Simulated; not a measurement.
**Geometry relaxation of Zn32NaS32 (charge +1) (part 1 of 2)**

Zn32NaS32 (defect cell, 65 atoms in the cell, total charge +1), computed with DFT, PBEsol, PAW, plane waves.

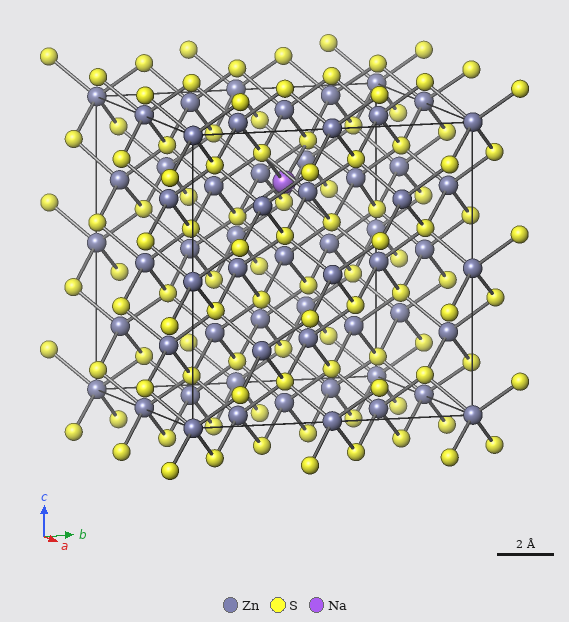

*The starting structure (ball-and-stick view of the cell of the calculation, seen slightly off an axis; bonded neighbours outside the cell are drawn too).*

Near neighbours in the crystal (not all of them lie inside the picture): Zn has 4 S at 2.23 to 2.38 Å; S has 4 Zn at 2.23 to 2.38 Å; S has 1 Na at 2.30 to 2.34 Å and 4 Zn at 2.26 to 2.36 Å; Na has 4 S at 2.30 to 2.34 Å.

### The input
```yaml
crystal:
  lattice:
    - [10.712536, 0.000000, 0.000000]
    - [0.000000, 10.712536, 0.000000]
    - [0.000000, 0.000000, 10.712536]
  atoms:
    - { symbol: Zn, position: [0.997577, 0.003022, 0.999466] }
    - { symbol: Zn, position: [0.000102, 0.001236, 0.500598] }
    - { symbol: Zn, position: [0.001212, 0.499122, 0.002463] }
    - { symbol: Zn, position: [0.999396, 0.501177, 0.502124] }
    - { symbol: Zn, position: [0.497326, 0.000446, 0.003500] }
    - { symbol: Zn, position: [0.500461, 0.001472, 0.498899] }
    - { symbol: Zn, position: [0.498383, 0.501063, 0.998364] }
    - { symbol: Zn, position: [0.498637, 0.500899, 0.499763] }
    - { symbol: Zn, position: [0.248003, 0.250925, 0.001154] }
    - { symbol: Zn, position: [0.250107, 0.248655, 0.502452] }
    - { symbol: Zn, position: [0.249136, 0.751803, 0.002733] }
    - { symbol: Zn, position: [0.250883, 0.747191, 0.497310] }
    - { symbol: Zn, position: [0.751658, 0.247832, 0.999719] }
    - { symbol: Zn, position: [0.748373, 0.248271, 0.503845] }
    - { symbol: Zn, position: [0.746544, 0.751856, 0.999679] }
    - { symbol: Zn, position: [0.753947, 0.750762, 0.502517] }
    - { symbol: Zn, position: [0.249776, 0.999609, 0.248922] }
    - { symbol: Zn, position: [0.250019, 0.996997, 0.748556] }
    - { symbol: Zn, position: [0.248475, 0.501079, 0.250743] }
    - { symbol: Zn, position: [0.249687, 0.500919, 0.748610] }
    - { symbol: Zn, position: [0.749498, 0.000361, 0.250151] }
    - { symbol: Zn, position: [0.748250, 0.001485, 0.750381] }
    - { symbol: Zn, position: [0.748723, 0.499895, 0.252247] }
    - { symbol: Zn, position: [0.749517, 0.497904, 0.751566] }
    - { symbol: Zn, position: [0.995476, 0.249225, 0.253077] }
    - { symbol: Zn, position: [0.001740, 0.249906, 0.748205] }
    - { symbol: Zn, position: [0.004029, 0.748810, 0.250402] }
    - { symbol: Zn, position: [0.000080, 0.749182, 0.748255] }
    - { symbol: Zn, position: [0.501148, 0.251446, 0.249220] }
    - { symbol: Zn, position: [0.497863, 0.248959, 0.749689] }
    - { symbol: Zn, position: [0.501106, 0.748584, 0.250086] }
    - { symbol: Zn, position: [0.501539, 0.755421, 0.754557] }
    - { symbol: S, position: [0.122226, 0.128900, 0.123981] }
    - { symbol: S, position: [0.124359, 0.126527, 0.627045] }
    - { symbol: S, position: [0.125460, 0.625503, 0.126533] }
    - { symbol: S, position: [0.127105, 0.627711, 0.627760] }
    - { symbol: S, position: [0.623364, 0.126206, 0.123692] }
    - { symbol: S, position: [0.624087, 0.123005, 0.625900] }
    - { symbol: S, position: [0.620449, 0.628056, 0.123474] }
    - { symbol: S, position: [0.624166, 0.626865, 0.624988] }
    - { symbol: S, position: [0.374309, 0.374896, 0.128478] }
    - { symbol: S, position: [0.375533, 0.375668, 0.622866] }
    - { symbol: S, position: [0.376445, 0.876829, 0.121863] }
    - { symbol: S, position: [0.374758, 0.874562, 0.625135] }
    - { symbol: S, position: [0.870516, 0.374825, 0.125179] }
    - { symbol: S, position: [0.877146, 0.372601, 0.623742] }
    - { symbol: S, position: [0.877232, 0.872690, 0.126026] }
    - { symbol: S, position: [0.875071, 0.875165, 0.627103] }
    - { symbol: S, position: [0.373461, 0.127767, 0.372015] }
    - { symbol: S, position: [0.374752, 0.124420, 0.877781] }
    - { symbol: S, position: [0.377102, 0.628554, 0.376510] }
    - { symbol: S, position: [0.374741, 0.627992, 0.871289] }
    - { symbol: S, position: [0.872572, 0.126557, 0.378563] }
    - { symbol: S, position: [0.877148, 0.121586, 0.876100] }
    - { symbol: S, position: [0.879908, 0.623678, 0.376103] }
    - { symbol: S, position: [0.875762, 0.627173, 0.873692] }
    - { symbol: S, position: [0.124715, 0.377250, 0.373748] }
    - { symbol: S, position: [0.124933, 0.376935, 0.873138] }
    - { symbol: S, position: [0.126082, 0.874626, 0.371738] }
    - { symbol: S, position: [0.124892, 0.876312, 0.877320] }
    - { symbol: S, position: [0.625565, 0.375052, 0.372167] }
    - { symbol: S, position: [0.627002, 0.376448, 0.873699] }
    - { symbol: S, position: [0.625576, 0.873424, 0.373031] }
    - { symbol: S, position: [0.620552, 0.876656, 0.875014] }
    - { symbol: Na, position: [0.500474, 0.499172, 0.751771] }
  symmetry: { detect: false }
kpoints:
  mp_grid: { grid: [1, 1, 1], shift: [0.25, 0.25, 0.25] }
hamiltonian:
  xc: pbesol
total_charge: 1
scf:
  occupations: { method: fermi_dirac, width: 0.01 }
relax:
  f_tol: 0.03
  max_steps: 80
  escape_saddle: false
  adjacent_minimum: "off"
output:
  forces: true
  eigenvalues: true
  populations: true
  charged_corrections: { epsilon: 8.3 }
```

Machine: 8 threads of Arm Neoverse-V2, 18 GiB of memory available, shared host.

Run as:
```bash
dft run in.yaml --threads 8 --pin off --max-ram 17100MiB --runs-dir r --events-out ev --progress --plain
```

### The program's output
```
Pseudopotentials: kind: paw
Functional definition: PBEsol
  exchange = pbesol_x
  correlation = pbesol_c
Crystal: 65 atoms, lattice volume = 1229.354 Å³
Basis set: ecut = 420 eV, 23871 PW (Γ), exchange–correlation on 144×144×144 points (8 copies of the dense FFT grid, shifted against one another)
Bands: 357, of which v1, the nominal top of the filled ones, is band 292 counted from 1 (291 counted from 0)
Symmetry: 1 space group operations
k-points: 1
Non-local potential: Zn, projectors of the file, l = 0: 2, l = 1: 2, l = 2: 3, l = 3: 1
Non-local potential: S, projectors of the file, l = 0: 2, l = 1: 2, l = 2: 2
Non-local potential: Na, projectors of the file, l = 0: 3, l = 1: 2, l = 2: 1
PAW form: soft (Blöchl's): semilocal exchange-correlation on the pseudo side does not see the compensation charge
PAW frozen core: Zn, regenerated for the run's functional, and the local potential with it (the file was generated under x = pbe(κ = 0.804, μ = 0.2195149727645171), c = pbe(β = 0.06672455060314922))
PAW frozen core: S, regenerated for the run's functional, and the local potential with it (the file was generated under x = pbe(κ = 0.804, μ = 0.2195149727645171), c = pbe(β = 0.06672455060314922))
PAW frozen core: Na, regenerated for the run's functional, and the local potential with it (the file was generated under x = pbe(κ = 0.804, μ = 0.2195149727645171), c = pbe(β = 0.06672455060314922))
PAW one-centre angular grid: Zn, 590 points (default); XC on 64 Gauss nodes
PAW one-centre angular grid: S, 110 points (default); XC on 64 Gauss nodes
PAW one-centre angular grid: Na, 110 points (default); XC on 64 Gauss nodes
Initial density: superposition of atomic densities (neutral atoms scaled as one to the charged cell's electrons: chi_scale 0, normalization atom), corrected by the library's trained network
Initial wavefunctions: pseudopotential atomic-orbital guess
Functional: x = pbesol(κ = 0.804, μ = 0.12345679012345678), c = pbesol(β = 0.046)
SCF iter   1: F=—  HF=-134839.846164 eV  |F-HF|=—  |Δ(HF+E_count)|=         —  Δρ=6.55e-3  dr2=7.86e-1  ethr=1.77e-3  ⟨swp⟩=6.0  Hψ=1527  notcnv=0  defer=26
preconditioner: auto → Resta (q_TF=auto, 2.410 Å⁻¹)  ε∞=6.4  [insulator: Δε(μ)=2.980 eV  Ē_g=10.977 eV  σ=0.010 eV  W_gap=1.00  n_scr=256 (ndim 8)  ℏωp=25.5 eV  f_vac=0.022  D(μ)=0.00/eV (n_scr^D=0)  ε∞_Penn≈6.4]
SCF iter   2: F=—  HF=-134839.628362 eV  |F-HF|=—  |Δ(HF+E_count)|=   2.18e-1  Δρ=2.27e-3  dr2=1.00e-1  ethr=1.35e-4  ⟨swp⟩=3.0  Hψ=673  notcnv=0  defer=60
SCF iter   3: F=—  HF=-134839.601456 eV  |F-HF|=—  |Δ(HF+E_count)|=   2.69e-2  Δρ=1.39e-3  dr2=2.38e-2  ethr=1.72e-5  ⟨swp⟩=2.0  Hψ=589  notcnv=0  defer=60
SCF iter   4: F=—  HF=-134839.593702 eV  |F-HF|=—  |Δ(HF+E_count)|=   7.75e-3  Δρ=5.76e-4  dr2=2.60e-3  ethr=4.07e-6  ⟨swp⟩=2.0  Hψ=558  notcnv=0  defer=60
SCF iter   5: F=—  HF=-134839.597908 eV  |F-HF|=—  |Δ(HF+E_count)|=   4.21e-3  Δρ=1.02e-4  dr2=1.23e-4  ethr=4.46e-7  ⟨swp⟩=2.0  Hψ=577  notcnv=0  defer=60
SCF iter   6: F=—  HF=-134839.597943 eV  |F-HF|=—  |Δ(HF+E_count)|=   3.49e-5  Δρ=6.87e-5  dr2=4.53e-5  ethr=2.11e-8  ⟨swp⟩=2.0  Hψ=589  notcnv=0  defer=60
SCF iter   7: F=-134839.597933 eV  HF=-134839.597945 eV  |F-HF|=1.15e-5  |Δ(HF+E_count)|=   1.99e-6  Δρ=4.43e-5  dr2=1.90e-5  ethr=3.85e-9  ⟨swp⟩=15.0  Hψ=2001  notcnv=0
SCF 1 converged in 7 iterations: F = -134839.597933 eV  dr2 = 1.90e-5
  greatest PAW one-centre occupation: 1.000 electrons in one spin orbital (limit 2), on the Na atom at site 64 (counted from 0), in its partial waves of l = 1
relax step   1: F+E_penalty+E_count = -134839.59793348 eV  Δ(F+E_penalty+E_count) = +0.000e0 eV  max|allowed force component| = 1.308e0 eV/Å  Δτ_max = 0.0000 Å  (7 SCF iters, dr2 threshold 2.25e-5 eV, accepted)
Initial density: handed on by an earlier stage of this run
Initial wavefunctions: those handed on with the density
iter 1 solved again at ethr=1.33e-5 eV; its pass at ethr=3.10e-3 eV (dr2=7.76e-2 eV) is discarded
SCF iter   1: F=—  HF=-134840.360323 eV  |F-HF|=—  |Δ(HF+E_count)|=         —  Δρ=3.53e-3  dr2=8.02e-2  ethr=1.33e-5  ⟨swp⟩=3.0  Hψ=1316  notcnv=0  defer=60
preconditioner: auto → Resta (q_TF=auto, 2.410 Å⁻¹)  ε∞=6.5  [insulator: Δε(μ)=3.027 eV  Ē_g=10.860 eV  σ=0.010 eV  W_gap=1.00  n_scr=256 (ndim 8)  ℏωp=25.5 eV  f_vac=0.019  D(μ)=0.00/eV (n_scr^D=0)  ε∞_Penn≈6.5]
SCF iter   2: F=—  HF=-134840.343769 eV  |F-HF|=—  |Δ(HF+E_count)|=   1.66e-2  Δρ=1.75e-3  dr2=2.06e-2  ethr=1.33e-5  ⟨swp⟩=2.0  Hψ=558  notcnv=0  defer=60
SCF iter   3: F=—  HF=-134840.340785 eV  |F-HF|=—  |Δ(HF+E_count)|=   2.98e-3  Δρ=7.66e-4  dr2=4.94e-3  ethr=3.54e-6  ⟨swp⟩=2.0  Hψ=583  notcnv=0  defer=60
SCF iter   4: F=—  HF=-134840.338482 eV  |F-HF|=—  |Δ(HF+E_count)|=   2.30e-3  Δρ=1.98e-4  dr2=7.88e-4  ethr=8.46e-7  ⟨swp⟩=2.0  Hψ=558  notcnv=0  defer=60
SCF iter   5: F=-134840.338384 eV  HF=-134840.338392 eV  |F-HF|=7.73e-6  |Δ(HF+E_count)|=   9.03e-5  Δρ=4.06e-5  dr2=4.28e-5  ethr=1.71e-8  ⟨swp⟩=8.0  Hψ=1747  notcnv=0
SCF 2 converged in 5 iterations: F = -134840.338384 eV  dr2 = 4.28e-5
relax step   2: F+E_penalty+E_count = -134840.33838392 eV  Δ(F+E_penalty+E_count) = -7.405e-1 eV  max|allowed force component| = 7.130e-1 eV/Å  Δτ_max = 0.0721 Å  (5 SCF iters, dr2 threshold 1.00e-4 eV, accepted)
SCF iter   1: F=—  HF=-134840.623083 eV  |F-HF|=—  |Δ(HF+E_count)|=         —  Δρ=3.50e-3  dr2=9.26e-2  ethr=1.13e-4  ⟨swp⟩=5.0  Hψ=903  notcnv=0  defer=60
preconditioner: auto → Resta (q_TF=auto, 2.410 Å⁻¹)  ε∞=6.5  [insulator: Δε(μ)=3.045 eV  Ē_g=10.856 eV  σ=0.010 eV  W_gap=1.00  n_scr=256 (ndim 8)  ℏωp=25.5 eV  f_vac=0.018  D(μ)=0.00/eV (n_scr^D=0)  ε∞_Penn≈6.5]
SCF iter   2: F=—  HF=-134840.597547 eV  |F-HF|=—  |Δ(HF+E_count)|=   2.55e-2  Δρ=1.71e-3  dr2=2.30e-2  ethr=1.59e-5  ⟨swp⟩=2.0  Hψ=671  notcnv=0  defer=60
SCF iter   3: F=—  HF=-134840.595466 eV  |F-HF|=—  |Δ(HF+E_count)|=   2.08e-3  Δρ=6.14e-4  dr2=3.73e-3  ethr=3.93e-6  ⟨swp⟩=2.0  Hψ=558  notcnv=0  defer=60
SCF 3 converged in 6 iterations: F = -134840.593864 eV  dr2 = 8.57e-6
  greatest PAW one-centre occupation: 0.999 electrons in one spin orbital (limit 2), on the Na atom at site 64 (counted from 0), in its partial waves of l = 0
relax step   3: F+E_penalty+E_count = -134840.59386400 eV  Δ(F+E_penalty+E_count) = -2.555e-1 eV  max|allowed force component| = 4.319e-2 eV/Å  Δτ_max = 0.0765 Å  (6 SCF iters, dr2 threshold 3.18e-5 eV, accepted)
SCF iter   1: F=—  HF=-134840.593801 eV  |F-HF|=—  |Δ(HF+E_count)|=         —  Δρ=8.82e-4  dr2=4.94e-3  ethr=1.10e-5  ⟨swp⟩=4.0  Hψ=720  notcnv=0  defer=60
preconditioner: auto → Resta (q_TF=auto, 2.410 Å⁻¹)  ε∞=6.5  [insulator: Δε(μ)=3.044 eV  Ē_g=10.856 eV  σ=0.010 eV  W_gap=1.00  n_scr=256 (ndim 8)  ℏωp=25.5 eV  f_vac=0.018  D(μ)=0.00/eV (n_scr^D=0)  ε∞_Penn≈6.5]
SCF iter   2: F=—  HF=-134840.592484 eV  |F-HF|=—  |Δ(HF+E_count)|=   1.32e-3  Δρ=4.35e-4  dr2=1.11e-3  ethr=8.45e-7  ⟨swp⟩=2.0  Hψ=481  notcnv=0  defer=60
SCF iter   3: F=—  HF=-134840.592187 eV  |F-HF|=—  |Δ(HF+E_count)|=   2.96e-4  Δρ=8.29e-5  dr2=5.93e-5  ethr=1.90e-7  ⟨swp⟩=2.0  Hψ=588  notcnv=0  defer=60
SCF iter   4: F=—  HF=-134840.595149 eV  |F-HF|=—  |Δ(HF+E_count)|=   2.96e-3  Δρ=4.82e-5  dr2=2.28e-5  ethr=1.02e-8  ⟨swp⟩=2.0  Hψ=553  notcnv=0  defer=60
SCF iter   5: F=—  HF=-134840.595142 eV  |F-HF|=—  |Δ(HF+E_count)|=   6.20e-6  Δρ=1.44e-5  dr2=2.63e-6  ethr=3.90e-9  ⟨swp⟩=2.0  Hψ=546  notcnv=0  defer=60
SCF iter   6: F=—  HF=-134840.595142 eV  |F-HF|=—  |Δ(HF+E_count)|=   2.16e-7  Δρ=3.60e-6  dr2=2.32e-7  ethr=4.50e-10  ⟨swp⟩=2.0  Hψ=588  notcnv=0  defer=60
SCF iter   7: F=—  HF=-134840.595142 eV  |F-HF|=—  |Δ(HF+E_count)|=   5.06e-8  Δρ=3.29e-6  dr2=9.20e-8  ethr=1.71e-11  ⟨swp⟩=10.0  Hψ=1662  notcnv=0
SCF iter   8: F=-134840.595142 eV  HF=-134840.595142 eV  |F-HF|=1.80e-9  |Δ(HF+E_count)|=   4.37e-8  Δρ=6.16e-7  dr2=8.22e-9  ethr=1.58e-11  ⟨swp⟩=4.0  Hψ=1084  notcnv=0
SCF 4 converged in 8 iterations: F = -134840.595142 eV  dr2 = 8.22e-9
relax step   4: F+E_penalty+E_count = -134840.59514229 eV  Δ(F+E_penalty+E_count) = -1.278e-3 eV  max|allowed force component| = 3.876e-2 eV/Å  Δτ_max = 0.0233 Å  (8 SCF iters, accepted)
SCF iter   1: F=—  HF=-134840.594354 eV  |F-HF|=—  |Δ(HF+E_count)|=         —  Δρ=4.60e-4  dr2=1.48e-3  ethr=2.46e-6  ⟨swp⟩=3.0  Hψ=760  notcnv=0  defer=60
preconditioner: auto → Resta (q_TF=auto, 2.410 Å⁻¹)  ε∞=6.5  [insulator: Δε(μ)=3.043 eV  Ē_g=10.854 eV  σ=0.010 eV  W_gap=1.00  n_scr=256 (ndim 8)  ℏωp=25.5 eV  f_vac=0.018  D(μ)=0.00/eV (n_scr^D=0)  ε∞_Penn≈6.5]
SCF iter   2: F=—  HF=-134840.593977 eV  |F-HF|=—  |Δ(HF+E_count)|=   3.77e-4  Δρ=2.30e-4  dr2=3.54e-4  ethr=2.54e-7  ⟨swp⟩=2.0  Hψ=695  notcnv=0  defer=60
SCF iter   3: F=—  HF=-134840.593859 eV  |F-HF|=—  |Δ(HF+E_count)|=   1.18e-4  Δρ=3.55e-5  dr2=1.57e-5  ethr=6.06e-8  ⟨swp⟩=2.0  Hψ=588  notcnv=0  defer=60
SCF iter   4: F=—  HF=-134840.596857 eV  |F-HF|=—  |Δ(HF+E_count)|=   3.00e-3  Δρ=3.40e-5  dr2=9.34e-6  ethr=2.69e-9  ⟨swp⟩=2.0  Hψ=588  notcnv=0  defer=60
SCF iter   5: F=—  HF=-134840.596852 eV  |F-HF|=—  |Δ(HF+E_count)|=   4.84e-6  Δρ=4.74e-6  dr2=5.31e-7  ethr=1.60e-9  ⟨swp⟩=2.0  Hψ=553  notcnv=0  defer=60
SCF iter   6: F=-134840.596852 eV  HF=-134840.596852 eV  |F-HF|=3.78e-9  |Δ(HF+E_count)|=   1.07e-7  Δρ=1.52e-6  dr2=4.90e-8  ethr=1.71e-11  ⟨swp⟩=10.0  Hψ=1477  notcnv=0
SCF 5 converged in 6 iterations: F = -134840.596852 eV  dr2 = 4.90e-8
relax step   5: F+E_penalty+E_count = -134840.59685241 eV  Δ(F+E_penalty+E_count) = -1.710e-3 eV  max|allowed force component| = 2.782e-2 eV/Å  Δτ_max = 0.0113 Å  (6 SCF iters, accepted)
```

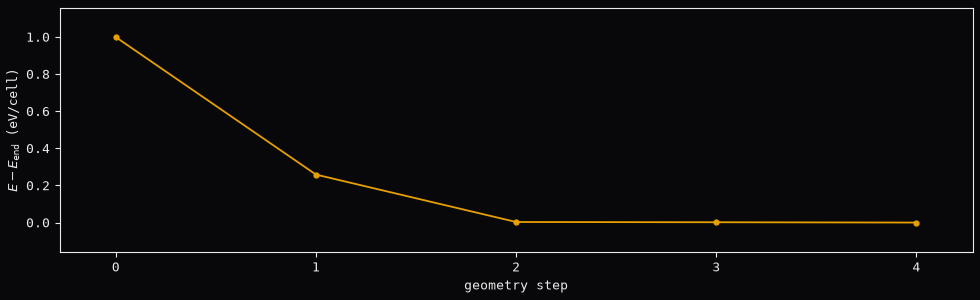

*Progress of the relaxation, step by step (the first geometry is step 0 here and step 1 in the log).*

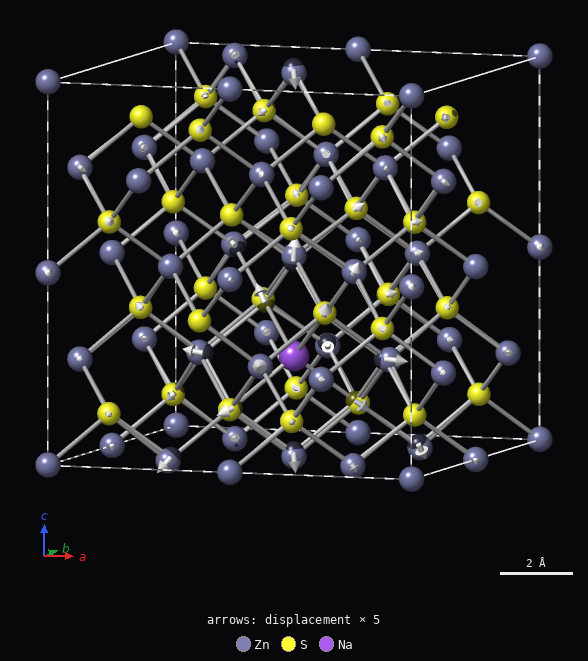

*Start (faint) and end (solid) with the displacements as white arrows, magnified 5 times (ball-and-stick view of the cell of the calculation (origin shifted), seen slightly off an axis).*

Over 4 geometry steps the energy falls by 0.999 eV per cell of the calculation. Largest force component: 1.3 eV/Å at the start, 0.028 eV/Å at the end. The largest move is that of Zn7, 0.15 Å. By element the largest moves are Zn 0.15 Å, S 0.13 Å, Na 0.02 Å. The cell stays as it was. Among the contacts that change: Zn24–S62 2.264 → 2.430 Å, Zn32–S52 2.296 → 2.430 Å, S62–Na65 2.296 → 2.429 Å, S52–Na65 2.315 → 2.429 Å. Among the angles that change: S39–Zn7–S41 108.3° → 114.7°, S46–Zn24–S56 109.1° → 114.7°, S38–Zn30–S50 109.5° → 114.4°. (Atoms are counted from 1 in the order of the input.)
